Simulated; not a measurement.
# Molecular dynamics, with input and output: BHF2 (part 1 of 2)

The run: molecular dynamics of BHF2. Method and program: RKS revPBE-D4/def2-mTZVP.

It belongs to a series of runs on one base structure; here: dynamics from the last frame of an earlier run. Figures and captions count atoms from 1; the log counts them from 0 in places.

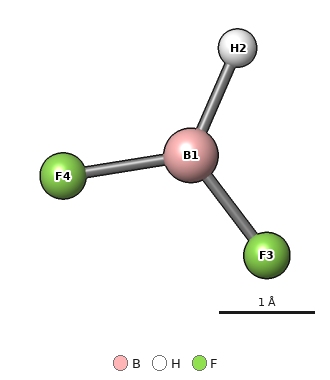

Figure 1. The starting structure (ball-and-stick view, seen on its broad side; atoms are numbered from 1 in the order of the input).

**The input**
```yaml
crystal:
  periodic: [false, false, false]
  atoms:
    - { symbol: B, position_ang: [0.015192, -0.009755, 0.01509] }
    - { symbol: H, position_ang: [0.054499, 0.03476, 1.246819] }
    - { symbol: F, position_ang: [1.145711, 0.00213, -0.671294] }
    - { symbol: F, position_ang: [-1.157246, 0.001577, -0.680429] }
basis:
  gaussian: { orbitals: def2-mTZVP }
hamiltonian:
  xc: revpbe
  dispersion: d4
md:
  timestep: 0.25
  n_steps: 100
  ensemble: nvt_nose_hoover
  temperature: 400.0
  initial_velocities: maxwell_boltzmann
  seed: 670907
```

Command:
```bash
dft run input.yaml --threads 1 --pin off --max-ram 2048MiB --backend cpu --events-out ev --progress --plain --runs-dir out
```

**What the program printed**
```
Engine: dft, x86_64-unknown-linux-gnu
Functional definition: revPBE
  parameter kappa = 1.245
  parameter beta = 0.06672455060314922
  exchange = pbe_x(kappa = kappa, mu = beta*pi^2/3)
  correlation = pbe_c(beta = beta)
504 factors; their error is unknown
mean field evaluation 1: about -6127.6875 eV, gradient 3.8e1 eV
mean field evaluation 2: about -6123.1424 eV, gradient 7.0e1 eV
mean field evaluation 4: about -6129.6886 eV, gradient 1.3e0 eV
mean field evaluation 8: about -6129.6897 eV, gradient 1.6e-2 eV
mean field evaluation 16: about -6129.6784 eV, gradient 9.3e-6 eV
mean field -6129.67843890 eV, -225.2615277845 hartree, gradient 9.3e-6 eV, S^2 0.000000; 0 other end points of the search recorded, 0 dependent functions left out
the calculation of the forces begins
reference -6129.67848009 eV, -225.2615292978 hartree; 12, 12 occupied and 48, 48 virtual orbitals, 504 factors
md step     0: t =     0.00 fs  T =   400.0 K  F+E_penalty+E_count = -6129.79457986 eV  E_kin = 0.103408 eV  conserved = -6129.69117186 eV  (23 SCF iters)
these checks for a lower state are left out or cut short: starts, cluster_reference, orbital_swaps, neighbouring_geometries, increment
504 factors; their error is unknown
mean field -6129.67879752 eV, -225.2615409634 hartree, gradient 1.4e-5 eV, S^2 0.000000; 0 other end points of the search recorded, 0 dependent functions left out
the calculation of the forces begins
reference -6129.67883870 eV, -225.2615424768 hartree; 12, 12 occupied and 48, 48 virtual orbitals, 504 factors
md step     1: t =     0.25 fs  T =   401.5 K  F+E_penalty+E_count = -6129.79496097 eV  E_kin = 0.103792 eV  conserved = -6129.69116892 eV  (28 SCF iters)
[... from here on the SCF iterations and repeated set-up lines of each step are left out, up to the last step ...]
md step     2: t =     0.50 fs  T =   403.2 K  F+E_penalty+E_count = -6129.79539113 eV  E_kin = 0.104224 eV  conserved = -6129.69116676 eV  (28 SCF iters)
md step     3: t =     0.75 fs  T =   405.2 K  F+E_penalty+E_count = -6129.79590580 eV  E_kin = 0.104740 eV  conserved = -6129.69116546 eV  (28 SCF iters)
md step     4: t =     1.00 fs  T =   407.6 K  F+E_penalty+E_count = -6129.79652637 eV  E_kin = 0.105361 eV  conserved = -6129.69116508 eV  (28 SCF iters)
md step     5: t =     1.25 fs  T =   410.4 K  F+E_penalty+E_count = -6129.79725897 eV  E_kin = 0.106093 eV  conserved = -6129.69116564 eV  (28 SCF iters)
md step     6: t =     1.50 fs  T =   413.6 K  F+E_penalty+E_count = -6129.79809411 eV  E_kin = 0.106927 eV  conserved = -6129.69116717 eV  (28 SCF iters)
md step     7: t =     1.75 fs  T =   417.1 K  F+E_penalty+E_count = -6129.79900667 eV  E_kin = 0.107837 eV  conserved = -6129.69116959 eV  (28 SCF iters)
md step     8: t =     2.00 fs  T =   420.8 K  F+E_penalty+E_count = -6129.79995676 eV  E_kin = 0.108783 eV  conserved = -6129.69117284 eV  (28 SCF iters)
md step     9: t =     2.25 fs  T =   424.4 K  F+E_penalty+E_count = -6129.80089093 eV  E_kin = 0.109713 eV  conserved = -6129.69117676 eV  (28 SCF iters)
md step    10: t =     2.50 fs  T =   427.7 K  F+E_penalty+E_count = -6129.80174427 eV  E_kin = 0.110562 eV  conserved = -6129.69118127 eV  (29 SCF iters)
md step    11: t =     2.75 fs  T =   430.4 K  F+E_penalty+E_count = -6129.80244266 eV  E_kin = 0.111255 eV  conserved = -6129.69118616 eV  (28 SCF iters)
md step    12: t =     3.00 fs  T =   432.1 K  F+E_penalty+E_count = -6129.80290597 eV  E_kin = 0.111713 eV  conserved = -6129.69119121 eV  (28 SCF iters)
md step    13: t =     3.25 fs  T =   432.7 K  F+E_penalty+E_count = -6129.80305155 eV  E_kin = 0.111853 eV  conserved = -6129.69119617 eV  (28 SCF iters)
md step    14: t =     3.50 fs  T =   431.7 K  F+E_penalty+E_count = -6129.80279822 eV  E_kin = 0.111594 eV  conserved = -6129.69120078 eV  (28 SCF iters)
md step    15: t =     3.75 fs  T =   428.8 K  F+E_penalty+E_count = -6129.80207055 eV  E_kin = 0.110861 eV  conserved = -6129.69120476 eV  (28 SCF iters)
md step    16: t =     4.00 fs  T =   423.9 K  F+E_penalty+E_count = -6129.80080334 eV  E_kin = 0.109590 eV  conserved = -6129.69120788 eV  (24 SCF iters)
md step    17: t =     4.25 fs  T =   416.7 K  F+E_penalty+E_count = -6129.79894591 eV  E_kin = 0.107730 eV  conserved = -6129.69120980 eV  (28 SCF iters)
md step    18: t =     4.50 fs  T =   407.1 K  F+E_penalty+E_count = -6129.79646642 eV  E_kin = 0.105248 eV  conserved = -6129.69121034 eV  (28 SCF iters)
md step    19: t =     4.75 fs  T =   395.1 K  F+E_penalty+E_count = -6129.79335527 eV  E_kin = 0.102137 eV  conserved = -6129.69120932 eV  (28 SCF iters)
md step    20: t =     5.00 fs  T =   380.7 K  F+E_penalty+E_count = -6129.78962781 eV  E_kin = 0.098411 eV  conserved = -6129.69120666 eV  (28 SCF iters)
md step    21: t =     5.25 fs  T =   364.0 K  F+E_penalty+E_count = -6129.78532574 eV  E_kin = 0.094113 eV  conserved = -6129.69120234 eV  (28 SCF iters)
md step    22: t =     5.50 fs  T =   345.5 K  F+E_penalty+E_count = -6129.78051712 eV  E_kin = 0.089309 eV  conserved = -6129.69119647 eV  (28 SCF iters)
md step    23: t =     5.75 fs  T =   325.3 K  F+E_penalty+E_count = -6129.77529465 eV  E_kin = 0.084093 eV  conserved = -6129.69118927 eV  (28 SCF iters)
md step    24: t =     6.00 fs  T =   304.0 K  F+E_penalty+E_count = -6129.76977218 eV  E_kin = 0.078579 eV  conserved = -6129.69118106 eV  (28 SCF iters)
md step    25: t =     6.25 fs  T =   282.0 K  F+E_penalty+E_count = -6129.76407958 eV  E_kin = 0.072895 eV  conserved = -6129.69117226 eV  (28 SCF iters)
md step    26: t =     6.50 fs  T =   259.9 K  F+E_penalty+E_count = -6129.75835614 eV  E_kin = 0.067180 eV  conserved = -6129.69116335 eV  (29 SCF iters)
md step    27: t =     6.75 fs  T =   238.2 K  F+E_penalty+E_count = -6129.75274292 eV  E_kin = 0.061576 eV  conserved = -6129.69115483 eV  (28 SCF iters)
md step    28: t =     7.00 fs  T =   217.5 K  F+E_penalty+E_count = -6129.74737475 eV  E_kin = 0.056216 eV  conserved = -6129.69114726 eV  (28 SCF iters)
md step    29: t =     7.25 fs  T =   198.1 K  F+E_penalty+E_count = -6129.74237212 eV  E_kin = 0.051221 eV  conserved = -6129.69114100 eV  (28 SCF iters)
md step    30: t =     7.50 fs  T =   180.6 K  F+E_penalty+E_count = -6129.73783448 eV  E_kin = 0.046689 eV  conserved = -6129.69113640 eV  (28 SCF iters)
md step    31: t =     7.75 fs  T =   165.1 K  F+E_penalty+E_count = -6129.73383473 eV  E_kin = 0.042693 eV  conserved = -6129.69113372 eV  (28 SCF iters)
md step    32: t =     8.00 fs  T =   151.9 K  F+E_penalty+E_count = -6129.73041578 eV  E_kin = 0.039276 eV  conserved = -6129.69113300 eV  (28 SCF iters)
md step    33: t =     8.25 fs  T =   141.0 K  F+E_penalty+E_count = -6129.72758966 eV  E_kin = 0.036451 eV  conserved = -6129.69113413 eV  (20 SCF iters)
md step    34: t =     8.50 fs  T =   132.3 K  F+E_penalty+E_count = -6129.72533899 eV  E_kin = 0.034199 eV  conserved = -6129.69113689 eV  (24 SCF iters)
md step    35: t =     8.75 fs  T =   125.6 K  F+E_penalty+E_count = -6129.72362062 eV  E_kin = 0.032479 eV  conserved = -6129.69114090 eV  (20 SCF iters)
md step    36: t =     9.00 fs  T =   120.8 K  F+E_penalty+E_count = -6129.72237116 eV  E_kin = 0.031227 eV  conserved = -6129.69114575 eV  (20 SCF iters)
md step    37: t =     9.25 fs  T =   117.5 K  F+E_penalty+E_count = -6129.72151373 eV  E_kin = 0.030367 eV  conserved = -6129.69115097 eV  (21 SCF iters)
md step    38: t =     9.50 fs  T =   115.3 K  F+E_penalty+E_count = -6129.72096521 eV  E_kin = 0.029816 eV  conserved = -6129.69115609 eV  (21 SCF iters)
md step    39: t =     9.75 fs  T =   114.1 K  F+E_penalty+E_count = -6129.72064348 eV  E_kin = 0.029492 eV  conserved = -6129.69116071 eV  (21 SCF iters)
md step    40: t =    10.00 fs  T =   113.4 K  F+E_penalty+E_count = -6129.72047385 eV  E_kin = 0.029322 eV  conserved = -6129.69116450 eV  (21 SCF iters)
md step    41: t =    10.25 fs  T =   113.1 K  F+E_penalty+E_count = -6129.72039435 eV  E_kin = 0.029243 eV  conserved = -6129.69116723 eV  (21 SCF iters)
md step    42: t =    10.50 fs  T =   113.0 K  F+E_penalty+E_count = -6129.72035951 eV  E_kin = 0.029210 eV  conserved = -6129.69116876 eV  (21 SCF iters)
md step    43: t =    10.75 fs  T =   112.9 K  F+E_penalty+E_count = -6129.72034259 eV  E_kin = 0.029197 eV  conserved = -6129.69116908 eV  (21 SCF iters)
md step    44: t =    11.00 fs  T =   112.9 K  F+E_penalty+E_count = -6129.72033613 eV  E_kin = 0.029196 eV  conserved = -6129.69116825 eV  (21 SCF iters)
md step    45: t =    11.25 fs  T =   113.0 K  F+E_penalty+E_count = -6129.72035105 eV  E_kin = 0.029217 eV  conserved = -6129.69116639 eV  (22 SCF iters)
md step    46: t =    11.50 fs  T =   113.3 K  F+E_penalty+E_count = -6129.72041466 eV  E_kin = 0.029288 eV  conserved = -6129.69116372 eV  (22 SCF iters)
md step    47: t =    11.75 fs  T =   113.9 K  F+E_penalty+E_count = -6129.72056756 eV  E_kin = 0.029449 eV  conserved = -6129.69116047 eV  (22 SCF iters)
md step    48: t =    12.00 fs  T =   115.1 K  F+E_penalty+E_count = -6129.72086005 eV  E_kin = 0.029750 eV  conserved = -6129.69115684 eV  (21 SCF iters)
md step    49: t =    12.25 fs  T =   117.0 K  F+E_penalty+E_count = -6129.72134830 eV  E_kin = 0.030248 eV  conserved = -6129.69115317 eV  (21 SCF iters)
md step    50: t =    12.50 fs  T =   119.9 K  F+E_penalty+E_count = -6129.72209008 eV  E_kin = 0.030999 eV  conserved = -6129.69114966 eV  (20 SCF iters)
md step    51: t =    12.75 fs  T =   124.0 K  F+E_penalty+E_count = -6129.72314109 eV  E_kin = 0.032060 eV  conserved = -6129.69114653 eV  (20 SCF iters)
md step    52: t =    13.00 fs  T =   129.5 K  F+E_penalty+E_count = -6129.72455129 eV  E_kin = 0.033479 eV  conserved = -6129.69114398 eV  (20 SCF iters)
md step    53: t =    13.25 fs  T =   136.5 K  F+E_penalty+E_count = -6129.72636183 eV  E_kin = 0.035299 eV  conserved = -6129.69114215 eV  (20 SCF iters)
md step    54: t =    13.50 fs  T =   145.2 K  F+E_penalty+E_count = -6129.72860237 eV  E_kin = 0.037549 eV  conserved = -6129.69114118 eV  (29 SCF iters)
md step    55: t =    13.75 fs  T =   155.7 K  F+E_penalty+E_count = -6129.73128911 eV  E_kin = 0.040245 eV  conserved = -6129.69114114 eV  (29 SCF iters)
md step    56: t =    14.00 fs  T =   167.8 K  F+E_penalty+E_count = -6129.73442333 eV  E_kin = 0.043389 eV  conserved = -6129.69114209 eV  (24 SCF iters)
md step    57: t =    14.25 fs  T =   181.7 K  F+E_penalty+E_count = -6129.73799057 eV  E_kin = 0.046966 eV  conserved = -6129.69114403 eV  (29 SCF iters)
md step    58: t =    14.50 fs  T =   197.1 K  F+E_penalty+E_count = -6129.74196046 eV  E_kin = 0.050945 eV  conserved = -6129.69114693 eV  (29 SCF iters)
md step    59: t =    14.75 fs  T =   213.8 K  F+E_penalty+E_count = -6129.74628711 eV  E_kin = 0.055282 eV  conserved = -6129.69115074 eV  (30 SCF iters)
md step    60: t =    15.00 fs  T =   231.8 K  F+E_penalty+E_count = -6129.75091010 eV  E_kin = 0.059917 eV  conserved = -6129.69115534 eV  (29 SCF iters)
md step    61: t =    15.25 fs  T =   250.6 K  F+E_penalty+E_count = -6129.75575619 eV  E_kin = 0.064775 eV  conserved = -6129.69116065 eV  (29 SCF iters)
md step    62: t =    15.50 fs  T =   269.9 K  F+E_penalty+E_count = -6129.76074125 eV  E_kin = 0.069773 eV  conserved = -6129.69116641 eV  (30 SCF iters)
md step    63: t =    15.75 fs  T =   289.4 K  F+E_penalty+E_count = -6129.76577318 eV  E_kin = 0.074820 eV  conserved = -6129.69117248 eV  (28 SCF iters)
md step    64: t =    16.00 fs  T =   308.7 K  F+E_penalty+E_count = -6129.77075493 eV  E_kin = 0.079818 eV  conserved = -6129.69117863 eV  (28 SCF iters)
md step    65: t =    16.25 fs  T =   327.5 K  F+E_penalty+E_count = -6129.77558806 eV  E_kin = 0.084669 eV  conserved = -6129.69118462 eV  (28 SCF iters)
md step    66: t =    16.50 fs  T =   345.3 K  F+E_penalty+E_count = -6129.78017664 eV  E_kin = 0.089278 eV  conserved = -6129.69119022 eV  (28 SCF iters)
md step    67: t =    16.75 fs  T =   361.9 K  F+E_penalty+E_count = -6129.78443111 eV  E_kin = 0.093554 eV  conserved = -6129.69119513 eV  (28 SCF iters)
md step    68: t =    17.00 fs  T =   376.8 K  F+E_penalty+E_count = -6129.78827247 eV  E_kin = 0.097420 eV  conserved = -6129.69119914 eV  (28 SCF iters)
md step    69: t =    17.25 fs  T =   390.0 K  F+E_penalty+E_count = -6129.79163594 eV  E_kin = 0.100811 eV  conserved = -6129.69120203 eV  (28 SCF iters)
md step    70: t =    17.50 fs  T =   401.0 K  F+E_penalty+E_count = -6129.79447430 eV  E_kin = 0.103678 eV  conserved = -6129.69120364 eV  (28 SCF iters)
md step    71: t =    17.75 fs  T =   410.0 K  F+E_penalty+E_count = -6129.79676050 eV  E_kin = 0.105996 eV  conserved = -6129.69120386 eV  (28 SCF iters)
md step    72: t =    18.00 fs  T =   416.8 K  F+E_penalty+E_count = -6129.79848924 eV  E_kin = 0.107758 eV  conserved = -6129.69120266 eV  (28 SCF iters)
md step    73: t =    18.25 fs  T =   421.6 K  F+E_penalty+E_count = -6129.79967745 eV  E_kin = 0.108981 eV  conserved = -6129.69120011 eV  (23 SCF iters)
md step    74: t =    18.50 fs  T =   424.4 K  F+E_penalty+E_count = -6129.80036330 eV  E_kin = 0.109703 eV  conserved = -6129.69119636 eV  (28 SCF iters)
md step    75: t =    18.75 fs  T =   425.4 K  F+E_penalty+E_count = -6129.80060381 eV  E_kin = 0.109981 eV  conserved = -6129.69119164 eV  (28 SCF iters)
md step    76: t =    19.00 fs  T =   425.1 K  F+E_penalty+E_count = -6129.80047106 eV  E_kin = 0.109887 eV  conserved = -6129.69118628 eV  (29 SCF iters)
md step    77: t =    19.25 fs  T =   423.6 K  F+E_penalty+E_count = -6129.80004715 eV  E_kin = 0.109501 eV  conserved = -6129.69118067 eV  (29 SCF iters)
md step    78: t =    19.50 fs  T =   421.3 K  F+E_penalty+E_count = -6129.79941828 eV  E_kin = 0.108910 eV  conserved = -6129.69117520 eV  (28 SCF iters)
md step    79: t =    19.75 fs  T =   418.5 K  F+E_penalty+E_count = -6129.79866844 eV  E_kin = 0.108197 eV  conserved = -6129.69117031 eV  (28 SCF iters)
md step    80: t =    20.00 fs  T =   415.6 K  F+E_penalty+E_count = -6129.79787295 eV  E_kin = 0.107438 eV  conserved = -6129.69116630 eV  (28 SCF iters)
md step    81: t =    20.25 fs  T =   412.7 K  F+E_penalty+E_count = -6129.79709308 eV  E_kin = 0.106692 eV  conserved = -6129.69116355 eV  (28 SCF iters)
md step    82: t =    20.50 fs  T =   410.0 K  F+E_penalty+E_count = -6129.79637131 eV  E_kin = 0.106003 eV  conserved = -6129.69116220 eV  (28 SCF iters)
md step    83: t =    20.75 fs  T =   407.7 K  F+E_penalty+E_count = -6129.79572867 eV  E_kin = 0.105392 eV  conserved = -6129.69116232 eV  (28 SCF iters)
md step    84: t =    21.00 fs  T =   405.6 K  F+E_penalty+E_count = -6129.79516373 eV  E_kin = 0.104856 eV  conserved = -6129.69116382 eV  (28 SCF iters)
md step    85: t =    21.25 fs  T =   403.7 K  F+E_penalty+E_count = -6129.79465365 eV  E_kin = 0.104374 eV  conserved = -6129.69116654 eV  (28 SCF iters)
md step    86: t =    21.50 fs  T =   401.9 K  F+E_penalty+E_count = -6129.79415703 eV  E_kin = 0.103905 eV  conserved = -6129.69117018 eV  (28 SCF iters)
md step    87: t =    21.75 fs  T =   399.9 K  F+E_penalty+E_count = -6129.79361831 eV  E_kin = 0.103392 eV  conserved = -6129.69117439 eV  (28 SCF iters)
md step    88: t =    22.00 fs  T =   397.5 K  F+E_penalty+E_count = -6129.79297319 eV  E_kin = 0.102773 eV  conserved = -6129.69117878 eV  (28 SCF iters)
md step    89: t =    22.25 fs  T =   394.5 K  F+E_penalty+E_count = -6129.79215463 eV  E_kin = 0.101981 eV  conserved = -6129.69118298 eV  (28 SCF iters)
md step    90: t =    22.50 fs  T =   390.5 K  F+E_penalty+E_count = -6129.79109871 eV  E_kin = 0.100951 eV  conserved = -6129.69118662 eV  (24 SCF iters)
md step    91: t =    22.75 fs  T =   385.4 K  F+E_penalty+E_count = -6129.78975007 eV  E_kin = 0.099630 eV  conserved = -6129.69118943 eV  (28 SCF iters)
md step    92: t =    23.00 fs  T =   379.0 K  F+E_penalty+E_count = -6129.78806632 eV  E_kin = 0.097973 eV  conserved = -6129.69119121 eV  (28 SCF iters)
md step    93: t =    23.25 fs  T =   371.2 K  F+E_penalty+E_count = -6129.78602121 eV  E_kin = 0.095957 eV  conserved = -6129.69119183 eV  (28 SCF iters)
md step    94: t =    23.50 fs  T =   361.9 K  F+E_penalty+E_count = -6129.78360651 eV  E_kin = 0.093571 eV  conserved = -6129.69119127 eV  (28 SCF iters)
md step    95: t =    23.75 fs  T =   351.3 K  F+E_penalty+E_count = -6129.78083246 eV  E_kin = 0.090826 eV  conserved = -6129.69118958 eV  (28 SCF iters)
md step    96: t =    24.00 fs  T =   339.4 K  F+E_penalty+E_count = -6129.77772706 eV  E_kin = 0.087750 eV  conserved = -6129.69118688 eV  (28 SCF iters)
md step    97: t =    24.25 fs  T =   326.4 K  F+E_penalty+E_count = -6129.77433422 eV  E_kin = 0.084387 eV  conserved = -6129.69118333 eV  (28 SCF iters)
md step    98: t =    24.50 fs  T =   312.5 K  F+E_penalty+E_count = -6129.77071112 eV  E_kin = 0.080794 eV  conserved = -6129.69117911 eV  (27 SCF iters)
md step    99: t =    24.75 fs  T =   298.0 K  F+E_penalty+E_count = -6129.76692516 eV  E_kin = 0.077037 eV  conserved = -6129.69117451 eV  (28 SCF iters)
these checks for a lower state are left out or cut short: starts, cluster_reference, orbital_swaps, neighbouring_geometries, increment
504 factors; their error is unknown
mean field -6129.64696326 eV, -225.2603710757 hartree, gradient 1.4e-5 eV, S^2 0.000000; 0 other end points of the search recorded, 0 dependent functions left out
the calculation of the forces begins
reference -6129.64700446 eV, -225.2603725900 hartree; 12, 12 occupied and 48, 48 virtual orbitals, 504 factors
504 factors; their error is unknown
mean field evaluation 800: about -6129.6470 eV, gradient 1.2e-5 eV
mean field -6129.64696326 eV, -225.2603710757 hartree, gradient 1.5e-5 eV, S^2 0.000000; 1 other end points of the search recorded, 0 dependent functions left out
the calculation of the forces begins
reference -6129.64700446 eV, -225.2603725900 hartree; 12, 12 occupied and 48, 48 virtual orbitals, 504 factors
md step   100: t =    25.00 fs  T =   283.1 K  F+E_penalty+E_count = -6129.76305021 eV  E_kin = 0.073190 eV  conserved = -6129.69116971 eV  (24 SCF iters)
```

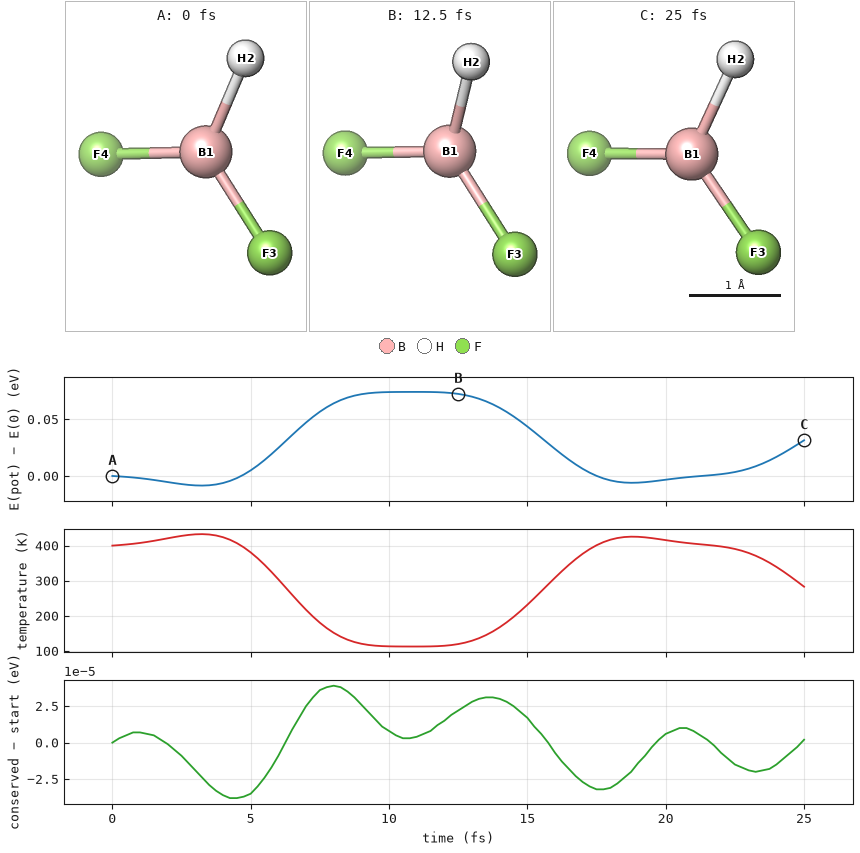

Figure 2. Frames of the molecular dynamics (ball-and-stick, seen at a tilt) above the curves, on which the letters mark them. The trajectory kept here has 101 frames over 25 fs. The temperature starts at 400 K, ranges from 113 to 433 K and averages 329 K over the second half. The potential energy ends 0.032 eV above its first value. The conserved quantity stays within 7.7e-05 eV. After an unweighted best fit of the last frame on the first, the root-mean-square displacement is 0.03 Å.

The revPBE-D4/def2-mTZVP dynamics run behind this (4 atoms in its input) needed 68 s of wall time on one thread of Intel Xeon Platinum 8488C (Sapphire Rapids), with a peak memory of 0.1 GiB. The host was shared with other jobs. The program was a development build.
